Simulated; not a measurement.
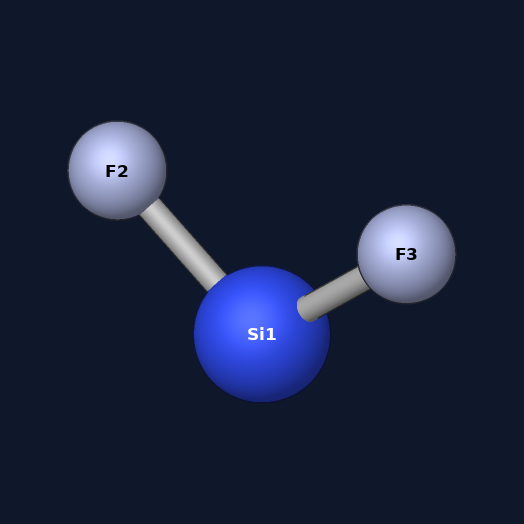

The questions are on Mulliken charges. Computed geometry: PBE0-D4/def2-TZVP optimisation. Level of theory: RKS PBE0-D4/def2-TZVP.

Give the Mulliken charges atom by atom.

```tsv
atom	value (e)
Si1	0.54
F2	−0.27
F3	−0.27
```

Mulliken values depend strongly on the basis set and can even reverse the polarity of a bond.

The PBE0-D4/def2-TZVP relaxation behind this (3 atoms in its input) needed 1.4 s of wall time on 4 threads of Arm Neoverse V2. The host was shared, so the time is rough. The program was a development build.
